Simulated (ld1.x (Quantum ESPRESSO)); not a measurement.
# Pseudopotential generation for Se: ultrasoft, PBEsol

Do these settings give a usable potential? It is generated, then checked for transferability, scattering, ghosts and hardness.

Program: ld1.x (Quantum ESPRESSO) 7.5. Reference atom: PBEsol, scalar-relativistic, spherical and spin-unpolarised. All values are calculated.

**1. The design**

Typed settings, in words:

```json
{
  "element": "selenium (Se, Z = 34)",
  "type": "ultrasoft",
  "frozen core": "[Ne]",
  "valence charge": "24",
  "reference configuration": "3s2 3p6 3d10 4s2 4p4",
  "partial waves": "3s (bound): rcut 0.95, rcutus 1.15 bohr; 4s (bound): rcut 0.95, rcutus 1.15 bohr; 3p (bound): rcut 0.85, rcutus 1.00 bohr; 4p (bound): rcut 0.85, rcutus 1.00 bohr; 3d (bound): rcut 0.85, rcutus 1.15 bohr; 3d channel at -3 Ry: rcut 0.85, rcutus 1.15 bohr",
  "local potential": "all-electron potential smoothed inside 0.85 bohr (lloc = -1)",
  "core correction": "not asked for",
  "augmentation charge": "PSQ, inside the norm-conserving radii"
}
```

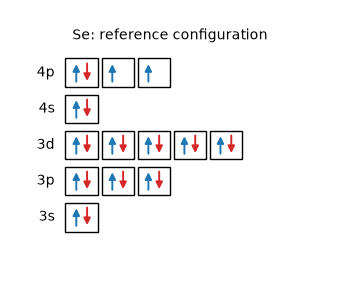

The outer shells as boxes. The arrows follow Hund's rule for the drawing; the calculation itself is spin-unpolarised.

The nodes and maxima of the atom's own shells, from an earlier all-electron run, set the scale for the radii.

All-electron outer shells of the reference configuration (PBEsol, scalar-relativistic, ld1.x):

```tsv
shell	level (eV)	outermost node (bohr)	outermost maximum (bohr)
2s	-1605.96	0.06	0.17
2p	-1412.93	–	0.13
3s	-213.09	0.24	0.50
3p	-152.76	0.21	0.50
3d	-53.12	–	0.45
4s	-17.29	0.70	1.51
4p	-6.51	0.74	1.80
```

**2. Generating the potential**

Input file Se.in:

```
 &input
   title='Se', zed=34., rel=1, dft='PBESOL', iswitch=3,
   config='[Ar] 3d10 4s2 4p4',
   nld=3, rlderiv=1.25, eminld=-18.0, emaxld=5.0, deld=0.04
 /
 &inputp
   pseudotype=3, tm=.true., lloc=-1, rcloc=0.85,
   nlcc=.false.,
   which_augfun='PSQ', rmatch_augfun_nc=.true.,
   file_pseudopw='Se.UPF', file_wfcaegen='ae.wfc', file_wfcncgen='nc.wfc', file_beta='beta', file_chi='chi', file_wfcusgen='us.wfc'
 /
6
3S  1  0   2.00   0.00  0.95  1.15  0.0
4S  2  0   2.00   0.00  0.95  1.15  0.0
3P  2  1   6.00   0.00  0.85  1.00  0.0
4P  3  1   4.00   0.00  0.85  1.00  0.0
3D  3  2  10.00   0.00  0.85  1.15  0.0
3D  3  2   0.00  -3.00  0.85  1.15  0.0
 &test
   configts(1)='3s2 3p6 3d10 4s2 4p4'
 /
```

Launch:

```console
$ ld1.x < Se.in > Se.out
```

The output, Se.out (without the banner and most projector matrices):

```text
     Program LD1 v.7.5
     --------------------------- All-electron run ----------------------------

     Se
     scalar relativistic calculation

     atomic number is 34.00
     dft =PBESOL   lsd =0 sic =0 latt =0  beta=0.20 tr2=1.0E-14
     Exchange-correlation= PBESOL
                           (   1   4  10   8   0   0   0)
     mesh =1211 r(mesh) =  99.34906 a.u. xmin = -7.00 dx = 0.01250
     1 Ry =  13.60569312 eV, c = 137.03599908

     n l     nl                  e(Ry)          e(Ha)          e(eV)
     1 0     1S 1( 2.00)      -918.3905      -459.1953    -12495.3394
     2 0     2S 1( 2.00)      -118.0358       -59.0179     -1605.9587
     2 1     2P 1( 6.00)      -103.8487       -51.9243     -1412.9329
     3 0     3S 1( 2.00)       -15.6618        -7.8309      -213.0903
     3 1     3P 1( 6.00)       -11.2273        -5.6137      -152.7552
     3 2     3D 1(10.00)        -3.9042        -1.9521       -53.1197
     4 0     4S 1( 2.00)        -1.2709        -0.6355       -17.2916
     4 1     4P 1( 4.00)        -0.4785        -0.2392        -6.5101

     final scf error:  7.0E-15 reached in  37 iterations

     Etot =   -4856.606378 Ry,   -2428.303189 Ha,  -66077.495998 eV

     Ekin =    4955.356302 Ry,    2477.678151 Ha,   67421.057163 eV
     Encl =  -11711.959396 Ry,   -5855.979698 Ha, -159349.325415 eV
     Eh   =    2072.227662 Ry,    1036.113831 Ha,   28194.093646 eV
     Exc  =    -172.230946 Ry,     -86.115473 Ha,   -2343.321391 eV

     normalization and overlap integrals

     s(1S/1S) =  1.000000  <r> =   0.0441  <r2> =    0.0026  r(max) =   0.0287
     s(2S/2S) =  1.000000  <r> =   0.1961  <r2> =    0.0453  r(max) =   0.1651
     s(2P/2P) =  1.000000  <r> =   0.1712  <r2> =    0.0359  r(max) =   0.1318
     s(3S/3S) =  1.000000  <r> =   0.5745  <r2> =    0.3801  r(max) =   0.5021
     s(3P/3P) =  1.000000  <r> =   0.5899  <r2> =    0.4084  r(max) =   0.5021
     s(3D/3D) =  1.000000  <r> =   0.6308  <r2> =    0.4982  r(max) =   0.4544
     s(4S/4S) =  1.000000  <r> =   1.7946  <r2> =    3.7050  r(max) =   1.5085
     s(4P/4P) =  1.000000  <r> =   2.2971  <r2> =    6.2421  r(max) =   1.7970

     ------------------------ End of All-electron run ------------------------

     --------------------- Generating US pseudopotential ---------------------

      Generating local potential from pseudized AE potential:
      Matching radius rcloc =   0.8500

      Local pseudo, rcloc= 0.860 Estimated cut-off energy=    33.18 Ry
      Wfc-us  3S rcutus= 1.160  Estimated cut-off energy=    42.38 Ry
      Wfc-us  4S rcutus= 1.160  Estimated cut-off energy=    87.75 Ry
      Wfc-us  3P rcutus= 0.999  Estimated cut-off energy=    85.27 Ry
      Wfc-us  4P rcutus= 0.999  Estimated cut-off energy=   160.95 Ry
      Wfc-us  3D rcutus= 1.160  Estimated cut-off energy=    88.91 Ry
      Wfc-us  3D rcutus= 1.160  Estimated cut-off energy=   111.41 Ry

     Q pseudized with Bessel functions
     Expected ecutrho=     551.8363 due to l1=  2   l2=  2

     ------------------- End of pseudopotential generation -------------------

     [... the all-electron block is printed once more ...]


     Computing logarithmic derivative in   1.24285
     Computing logarithmic derivative in   1.24285
     Computing the partial wave expansion
     R is outside the sphere for l=    0 j= 0.00
     R is outside the sphere for l=    0 j= 0.00
     R is outside the sphere for l=    1 j= 0.00
     R is outside the sphere for l=    1 j= 0.00
     R is outside the sphere for l=    2 j= 0.00
     R is outside the sphere for l=    2 j= 0.00

     ---------------------- Testing the pseudopotential ----------------------

     Se
     scalar relativistic calculation

     atomic number is 34.00   valence charge is 24.00
     dft =PBESOL   lsd =0 sic =0 latt =0  beta=0.20 tr2=1.0E-14
     mesh =1211 r(mesh) =  99.34906 xmin = -7.00 dx = 0.01250

     n l     nl             e AE (Ry)        e PS (Ry)    De AE-PS (Ry)
     1 0     3S   1( 2.00)      -15.66185      -15.66118       -0.00066
     2 1     3P   1( 6.00)      -11.22730      -11.22667       -0.00064
     3 2     3D   1(10.00)       -3.90422       -3.90363       -0.00060
     2 0     4S   1( 2.00)       -1.27091       -1.27082       -0.00009
     3 1     4P   1( 4.00)       -0.47848       -0.47840       -0.00008

     eps = 9.4E-15  iter =  9

     Etot =   -4856.606378 Ry,   -2428.303189 Ha,  -66077.495998 eV
     Etotps =  -744.826969 Ry,    -372.413485 Ha,  -10133.887172 eV

     Ekin =     177.566362 Ry,      88.783181 Ha,    2415.913424 eV
     Encl =   -1637.227470 Ry,    -818.613735 Ha,  -22275.614531 eV
     Ehrt =     620.352457 Ry,     310.176229 Ha,    8440.325163 eV
     Ecxc =     -56.420266 Ry,     -28.210133 Ha,    -767.636823 eV
     Epseu=     150.901948 Ry,      75.450974 Ha,    2053.125594 eV

     ---------------------- End of pseudopotential test ----------------------
```

It took 3.2 s on 1 thread of Neoverse-V2, shared host. This counts the later configuration tests of the new file too.

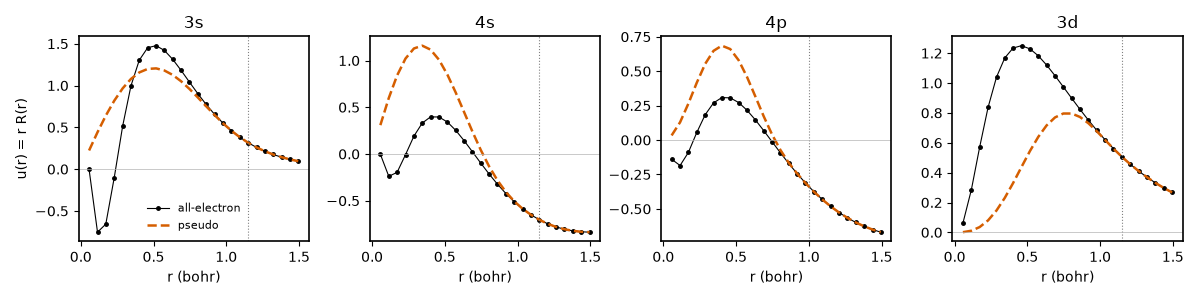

All-electron and pseudo partial waves (3s, 4s, 4p, 3d), with the matching radii dotted. The curves join 26 sampled radii, too few to resolve the innermost nodes.

**3. Transferability test**

Input file Se.test.in:

```
 &input
   title='Se', zed=34., rel=1, dft='PBESOL', iswitch=2,
   config='[Ar] 3d10 4s2 4p4'
 /
 &test
   file_pseudo='Se.UPF', nconf=8,
   configts(1)='3s2 3p6 3d10 4s2 4p4',
   configts(2)='3s2 3p6 3d10 4s2 4p3',
   configts(3)='3s2 3p6 3d10 4s2 4p2',
   configts(4)='3s2 3p6 3d10 4s2 4p1',
   configts(5)='3s2 3p6 3d10 4s2 4p3.5',
   configts(6)='3s1 3p6 3d10 4s2 4p4',
   configts(7)='3s2 3p6 3d10 4s2 4p4.3',
   configts(8)='3s2 3p6 3d10 4s1 4p5'
 /
```

Launch:

```console
$ ld1.x < Se.test.in > Se.test.out
```

Se.test.out, the pseudopotential blocks, each with the warnings that came before it:

```text
     ---------------------- Testing the pseudopotential ----------------------

     Se
     scalar relativistic calculation

     atomic number is 34.00   valence charge is 24.00
     dft =PBESOL   lsd =0 sic =0 latt =0  beta=0.20 tr2=1.0E-14
     mesh =1211 r(mesh) =  99.34906 xmin = -7.00 dx = 0.01250

     n l     nl             e AE (Ry)        e PS (Ry)    De AE-PS (Ry)
     1 0     3S   1( 2.00)      -15.66185      -15.66118       -0.00066
     2 1     3P   1( 6.00)      -11.22730      -11.22667       -0.00064
     3 2     3D   1(10.00)       -3.90422       -3.90363       -0.00060
     2 0     4S   1( 2.00)       -1.27091       -1.27082       -0.00009
     3 1     4P   1( 4.00)       -0.47848       -0.47840       -0.00008

     eps = 9.8E-15  iter =  9

     Etot =   -4856.606378 Ry,   -2428.303189 Ha,  -66077.495998 eV
     Etotps =  -744.826970 Ry,    -372.413485 Ha,  -10133.887190 eV

     Ekin =     177.566361 Ry,      88.783181 Ha,    2415.913418 eV
     Encl =   -1637.227471 Ry,    -818.613735 Ha,  -22275.614541 eV
     Ehrt =     620.352458 Ry,     310.176229 Ha,    8440.325172 eV
     Ecxc =     -56.420266 Ry,     -28.210133 Ha,    -767.636823 eV
     Epseu=     150.901947 Ry,      75.450974 Ha,    2053.125584 eV

     ---------------------- End of pseudopotential test ----------------------

     ---------------------- Testing the pseudopotential ----------------------

     Se
     [...]
     n l     nl             e AE (Ry)        e PS (Ry)    De AE-PS (Ry)
     1 0     3S   1( 2.00)      -16.43437      -16.42620       -0.00816  !
     2 1     3P   1( 6.00)      -11.99967      -11.99354       -0.00613  !
     3 2     3D   1(10.00)       -4.67523       -4.66776       -0.00748  !
     2 0     4S   1( 2.00)       -1.97535       -1.97318       -0.00217
     3 1     4P   1( 3.00)       -1.13318       -1.13324        0.00006

     eps = 5.1E-15  iter = 12

     Etot =   -4855.808946 Ry,   -2427.904473 Ha,  -66066.646386 eV
     Etotps =  -744.029484 Ry,    -372.014742 Ha,  -10123.036837 eV
     dEtot_ae =       0.797432 Ry
     dEtot_ps =       0.797486 Ry,   Delta E=      -0.000054 Ry

     [...]
     ---------------------- End of pseudopotential test ----------------------

     ---------------------- Testing the pseudopotential ----------------------

     Se
     [...]
     n l     nl             e AE (Ry)        e PS (Ry)    De AE-PS (Ry)
     1 0     3S   1( 2.00)      -17.33509      -17.31762       -0.01747  !
     2 1     3P   1( 6.00)      -12.90001      -12.88792       -0.01209  !
     3 2     3D   1(10.00)       -5.57281       -5.55681       -0.01600  !
     2 0     4S   1( 2.00)       -2.76859       -2.76361       -0.00498
     3 1     4P   1( 2.00)       -1.87353       -1.87521        0.00169

     eps = 1.3E-15  iter = 14

     Etot =   -4854.311980 Ry,   -2427.155990 Ha,  -66046.279128 eV
     Etotps =  -742.531615 Ry,    -371.265807 Ha,  -10102.657283 eV
     dEtot_ae =       2.294398 Ry
     dEtot_ps =       2.295356 Ry,   Delta E=      -0.000958 Ry

     [...]
     ---------------------- End of pseudopotential test ----------------------

     ---------------------- Testing the pseudopotential ----------------------

     Se
     [...]
     n l     nl             e AE (Ry)        e PS (Ry)    De AE-PS (Ry)
     1 0     3S   1( 2.00)      -18.34214      -18.31750       -0.02464  !
     2 1     3P   1( 6.00)      -13.90639      -13.89198       -0.01441  !
     3 2     3D   1(10.00)       -6.57481       -6.55229       -0.02252  !
     2 0     4S   1( 2.00)       -3.62854       -3.62117       -0.00736  !
     3 1     4P   1( 1.00)       -2.67908       -2.68646        0.00738  !

     eps = 6.5E-15  iter = 13

     Etot =   -4852.040763 Ry,   -2426.020381 Ha,  -66015.377641 eV
     Etotps =  -740.256022 Ry,    -370.128011 Ha,  -10071.696272 eV
     dEtot_ae =       4.565615 Ry
     dEtot_ps =       4.570948 Ry,   Delta E=      -0.005333 Ry

     [...]
     ---------------------- End of pseudopotential test ----------------------

     ---------------------- Testing the pseudopotential ----------------------

     Se
     [...]
     n l     nl             e AE (Ry)        e PS (Ry)    De AE-PS (Ry)
     1 0     3S   1( 2.00)      -16.03013      -16.02610       -0.00403
     2 1     3P   1( 6.00)      -11.59553      -11.59237       -0.00316
     3 2     3D   1(10.00)       -4.27193       -4.26825       -0.00369
     2 0     4S   1( 2.00)       -1.61014       -1.60914       -0.00100
     3 1     4P   1( 3.50)       -0.79343       -0.79333       -0.00010

     eps = 3.1E-15  iter = 12

     Etot =   -4856.289578 Ry,   -2428.144789 Ha,  -66073.185709 eV
     Etotps =  -744.510166 Ry,    -372.255083 Ha,  -10129.576847 eV
     dEtot_ae =       0.316800 Ry
     dEtot_ps =       0.316804 Ry,   Delta E=      -0.000004 Ry

     [...]
     ---------------------- End of pseudopotential test ----------------------

     BEWARE! Errors in PS-KS equations
     Warning: n=1, l=0 expected 0 nodes, found 1
     Warning: n=2, l=0 expected 1 nodes, found 2
     Warning: n=2, l=1 expected 0 nodes, found 1
     ---------------------- Testing the pseudopotential ----------------------

     Se
     [...]
     n l     nl             e AE (Ry)        e PS (Ry)    De AE-PS (Ry)
     1 0     3S   1( 1.00)      -17.41130      -18.35594        0.94465  !
     2 1     3P   1( 6.00)      -12.95995      -14.64723        1.68728  !
     3 2     3D   1(10.00)       -5.59643       -7.29705        1.70062  !
     2 0     4S   1( 2.00)       -2.18170       -3.20332        1.02162  !
     3 1     4P   1( 4.00)       -1.27057       -2.18683        0.91626  !

     eps = 8.4E-15  iter = 36

     Etot =   -4840.092367 Ry,   -2420.046184 Ha,  -65852.811437 eV
     Etotps =  -728.414880 Ry,    -364.207440 Ha,   -9910.589330 eV
     dEtot_ae =      16.514011 Ry
     dEtot_ps =      16.412090 Ry,   Delta E=       0.101921 Ry

     [...]
     ---------------------- End of pseudopotential test ----------------------

     ---------------------- Testing the pseudopotential ----------------------

     Se
     [...]
     n l     nl             e AE (Ry)        e PS (Ry)    De AE-PS (Ry)
     1 0     3S   1( 2.00)      -15.46074      -15.46165        0.00090
     2 1     3P   1( 6.00)      -11.02621      -11.02679        0.00058
     3 2     3D   1(10.00)       -3.70330       -3.70414        0.00084
     2 0     4S   1( 2.00)       -1.08238       -1.08269        0.00031
     3 1     4P   1( 4.30)       -0.30363       -0.30359       -0.00004

     eps = 5.5E-15  iter =  9

     Etot =   -4856.723386 Ry,   -2428.361693 Ha,  -66079.087967 eV
     Etotps =  -744.943978 Ry,    -372.471989 Ha,  -10135.479160 eV
     dEtot_ae =      -0.117008 Ry
     dEtot_ps =      -0.117008 Ry,   Delta E=       0.000000 Ry

     [...]
     ---------------------- End of pseudopotential test ----------------------

     ---------------------- Testing the pseudopotential ----------------------

     Se
     [...]
     n l     nl             e AE (Ry)        e PS (Ry)    De AE-PS (Ry)
     1 0     3S   1( 2.00)      -15.78193      -15.79352        0.01159  !
     2 1     3P   1( 6.00)      -11.34676      -11.35103        0.00427
     3 2     3D   1(10.00)       -4.02104       -4.03200        0.01096  !
     2 0     4S   1( 1.00)       -1.33172       -1.33734        0.00562  !
     3 1     4P   1( 5.00)       -0.52374       -0.52258       -0.00116

     eps = 1.8E-15  iter = 13

     Etot =   -4855.806121 Ry,   -2427.903061 Ha,  -66066.607952 eV
     Etotps =  -744.023373 Ry,    -372.011687 Ha,  -10122.953691 eV
     dEtot_ae =       0.800257 Ry
     dEtot_ps =       0.803597 Ry,   Delta E=      -0.003341 Ry

     [...]
     ---------------------- End of pseudopotential test ----------------------
```

1 test gave no usable energy difference (3s1 3p6 3d10 4s2 4p4).

Excitation and ionisation energies from 3s2 3p6 3d10 4s2 4p4, with the error of the potential. The frozen-core shift comes from a second all-electron run, not shown, with the core orbitals held at their reference shape; it is that run's ΔE less the relaxed one.

```csv
valence configuration,charge,ΔE all-electron (eV),error AE − PS (meV),frozen-core shift (meV)
3s2 3p6 3d10 4s2 4p3,+1,10.850,-0.7,+0.7
3s2 3p6 3d10 4s2 4p2,+2,31.217,-13,+2.2
3s2 3p6 3d10 4s2 4p1,+3,62.118,-73,+4.6
3s2 3p6 3d10 4s2 4p3.5,+0.5,4.310,-0.1,+0.3
3s2 3p6 3d10 4s2 4p4.3,-0.3,-1.592,0.0,-0.1
3s2 3p6 3d10 4s1 4p5,0,10.888,-45,+0.4
```

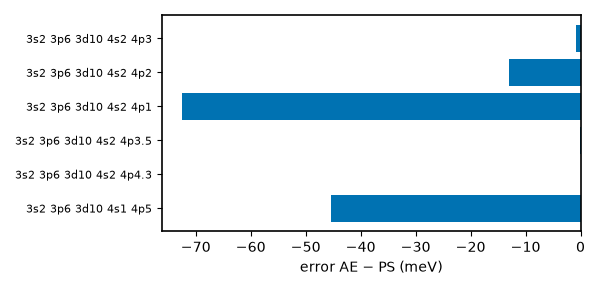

Error of the potential in each test configuration.

**4. Scattering by logarithmic derivatives**

Taken from the files of the generation run. The phase is arctan(r·u′/u) with u = r·R, unwrapped, with energies in Ry. A pole is an energy at which the radial function vanishes at the test radius. The pseudo phase is shifted by a multiple of π to meet the all-electron one at the reference energy. Levels narrower than the energy grid can be missing from the poles. Left out: p, where the overlap operator is not positive , so their phases aren't trusted. The last column is the largest difference on the grid between −1 and +1 Ry.

| channel | radius (bohr) | reference (Ry) | poles AE | poles PS | window around the reference with phases within 0.05 rad (Ry) | largest difference near zero (rad) |
| --- | --- | --- | --- | --- | --- | --- |
| s | 1.24 | -1.27 | -15.27 | -15.27 | the whole range | 0.002 |
| d | 1.24 | -3.90 | -3.05 | -3.05 | the whole range | 0.000 |

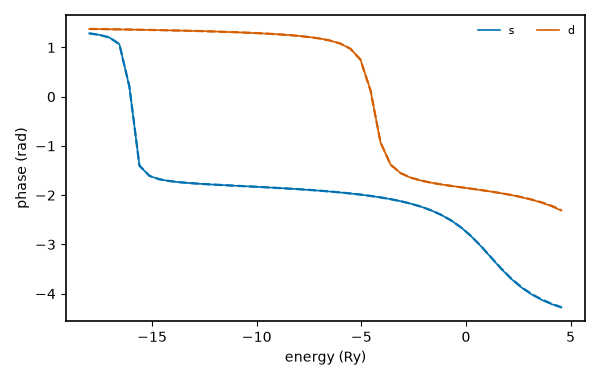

Phases by channel: all-electron solid, pseudo dashed.

**5. Cutoff and ghost test in a Bessel basis**

This step uses the generator's waves and projectors in a separate script. Basis: spherical Bessel functions vanishing at 20 bohr, q² up to the cutoff; potential fixed at the reference.

No cutoffs are read. The overlap operator is not positive in p (lowest eigenvalue -1.795), so the test is not defined there. The ghost test is not conclusive.

**6. Summary of results**

| quantity | value |
| --- | --- |
| cutoffs | not determined |
| bound ghosts | not determined |
| largest test error (AE − PS) | -73 meV, for 3s2 3p6 3d10 4s2 4p1 (1 test unsolved) |
| largest phase difference near zero energy, channels read | 0.002 rad |
| lowest eigenvalue of the overlap (Bessel basis) | -1.795 (p) |
| density cutoff estimated by the generator | 552 Ry |

In words: The overlap operator is not positive definite in p, so a plane-wave run would break down once the basis is large enough. The worst unpolarised test, 3s2 3p6 3d10 4s2 4p1, is off by 73 meV on 62.1 eV; by total energies transferability rates as fair where solved. That test lies far up in energy; among those under 40 eV, nearer to bonding, the largest error is 45 meV. Freezing the core alone would shift it much less, so the error comes from the pseudisation. Of the tests 1 gave no usable energy difference, which is a warning in itself. No cutoffs are read. Ghosts could not be judged. Near zero energy the phases of the channels with partial waves that could be evaluated agree within 0.002 rad.
